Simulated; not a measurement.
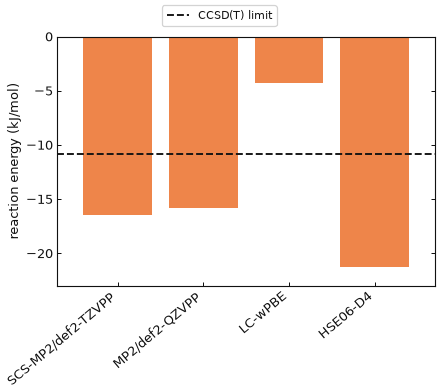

Electronic reaction energy of SnSiH₄OF₂ ([F][SnH]([F])[O][SiH3]) → SnF₂ ([F][Sn][F]) [singlet] + SiH₄O (O[SiH3]) (SMILES in brackets) at several levels (functionals in def2-TZVPP unless a basis is named), isolated molecules at PBE0-D4 triple-zeta geometries, minima by their frequencies, no zero-point or thermal terms. The line is frozen-core CCSD(T) at the basis limit (MP2 extrapolated from triple and quadruple zeta, plus CCSD(T) less MP2 in a smaller set). No dispersion term is added to LC-wPBE. The distance of SCS-MP2/def2-TZVPP and MP2/def2-QZVPP to the limit includes basis error. Core potentials past Kr.

> Which level comes closest to the line (CCSD(T) limit), and which misses most?

Closest MP2/def2-QZVPP (−15.9 kJ/mol), against −10.8 kJ/mol; farthest HSE06-D4 (−21.3 kJ/mol).

> What range do the values span, the line included?

From −21.3 kJ/mol (HSE06-D4) to −4.3 kJ/mol (LC-wPBE).

Known limits of this run: outer-core shells are correlated without core-valence functions, which makes the correlated values less sure; spin-orbit coupling is left out, and with Sn it can shift these values; one conformer of each flexible molecule.
